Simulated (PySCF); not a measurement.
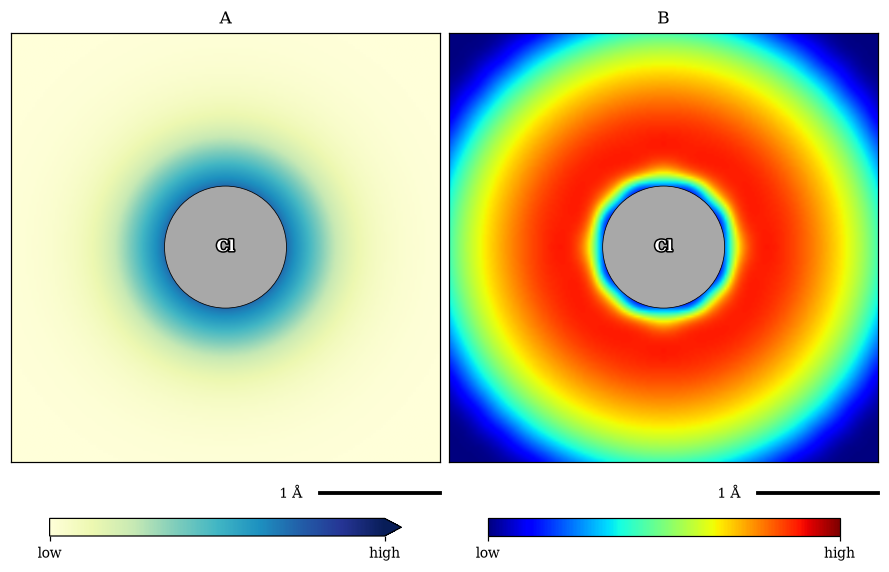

Cl (SMILES [Cl-]) (charge −1): 2 fields on a plane that holds the molecular axis, with unlabelled colour scales. Grey discs cover the atomic cores.

Geometry: atom.

Theory: PBE/x2c-SVPall-2c Cl:us-x2c-SVPall-2c, SCF density, gas phase, X2C (PySCF).

Q: The panels show electron density and electron localisation function in some order. Assign them.

A: Panel A: electron density. Panel B: electron localisation function.

Timing: the PySCF run behind this took 0.91 s of wall time on one thread of Arm Neoverse V1, with a peak memory of 0.22 GiB. The host was shared with other jobs, which can slow a run.
